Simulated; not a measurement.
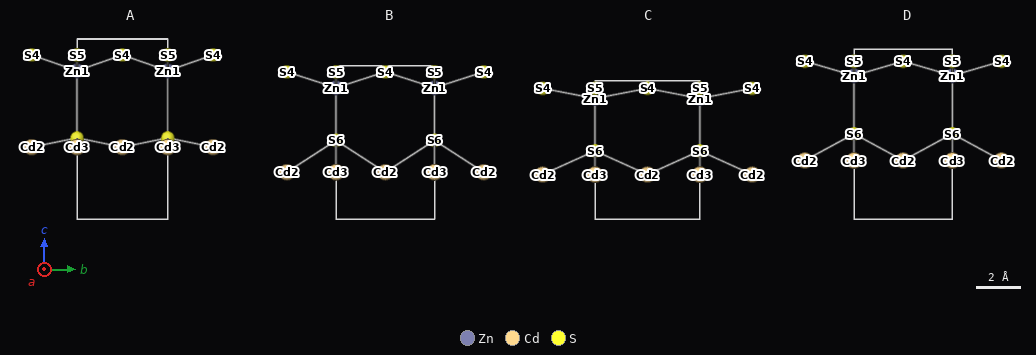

4 geometries from one relaxation of crystalline ZnCd2S3 (a generated structure, set up in P4mm) (coarse preliminary run), in shuffled order. Style: ball-and-stick. Shown: the cell of the calculation, along the a axis.

These are results of an electronic-structure code, DFT PBE, scalar-relativistic, plane waves, PAW, not measurements. (plane-wave cutoff 420 eV; k-point mesh 4 × 4 × 2; occupations gaussian; smearing width 0.1 eV; no spin polarisation; cell and atoms relaxed; force threshold 0.04 eV/Å; at most 70 steps)

### Put them in the order of the run, from the start to the converged end.

A, D, B, C. They are steps 0, 3, 5, 13, at +6.417 eV per cell of the calculation, +1.524 eV per cell of the calculation, +0.284 eV per cell of the calculation relative to the last. The largest moves relative to the cell, 0.50 Å, are those of Cd2 and Cd3. Cd2 goes along −c. By element the largest moves are Cd 0.50 Å, Zn 0.30 Å, S 0.27 Å. The drawn cell changes as follows: a = b 4.200 → 4.854 Å (+15.6 %), c 8.347 → 6.417 Å (−23.1 %); the volume changes by +2.7 %. Some distances before and after: Cd2–S4 4.082 → 2.426 Å, Zn1–S6 3.110 → 2.426 Å, Cd2–S6 2.143 → 2.664 Å, Zn1–S4 2.223 → 2.471 Å. New near contacts form, among them: Cd2–S4 (4.08 → 2.43 Å), Cd3–S5 (4.08 → 2.43 Å). Among the angles between lasting bonds that change: S6–Cd2–S6 157.0° → 131.3°, Cd2–S6–Cd2 157.0° → 131.3°, S4–Zn1–S4 141.7° → 158.2°. The space group stays P4mm (No. 99). After 11 accepted moves (13 points after the start) the energy has fallen by 6.417 eV per cell of the calculation. Largest force component: 3.8 eV/Å at the start, 0.034 eV/Å at the end. The pressure goes from 21.99 to 0.05 GPa. At 2 points the geometry stayed and the basis and grid were re-selected for the new cell (energy shift of 30.2 meV per cell of the calculation at most each time).

Limits of the set-up: the k-point mesh may be coarse for a cell with partly filled bands.

Run time: the PBE cell relaxation behind this (6 atoms in its input) took 3.4 min on one thread of Intel Xeon at 2.5 GHz (Skylake/Cascade Lake), with a peak memory of 0.43 GiB. The command was `dft run input.yaml --threads 1 --pin off --max-ram 2560MiB --backend cpu --events-out ev --progress --plain --runs-dir out`. The host was shared with other jobs. The program was a development build.
